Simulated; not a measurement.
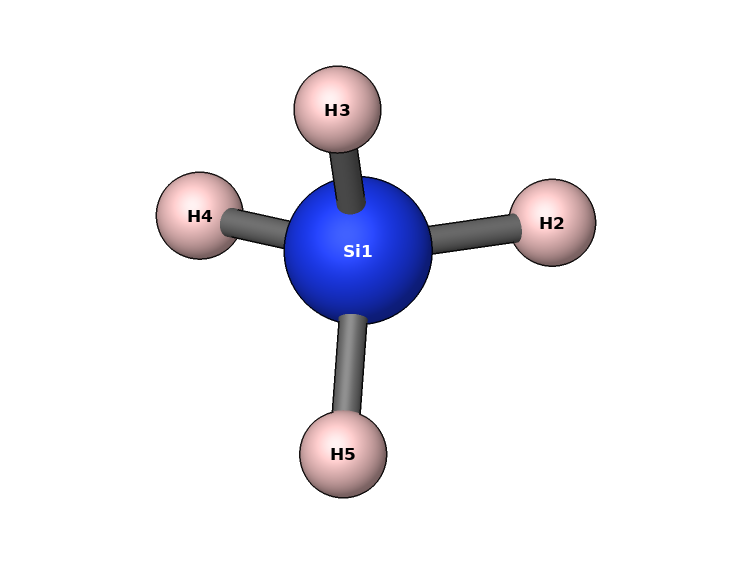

The questions are on Mulliken charges. Computed geometry: PBE0-D4/def2-TZVP optimisation. Method: RKS PBE0-D4/def2-TZVP.

List the Mulliken charges.

```tsv
atom	value (e)
Si1	0.07
H2	−0.02
H3	−0.02
H4	−0.02
H5	−0.02
```

Mulliken values depend strongly on the basis set and can even reverse the polarity of a bond.

Run time: the PBE0-D4/def2-TZVP relaxation behind this (5 atoms in its input) took 0.85 s of wall time on 4 threads of Arm Neoverse V1. The host was shared, so the time is rough. The program was a development build.
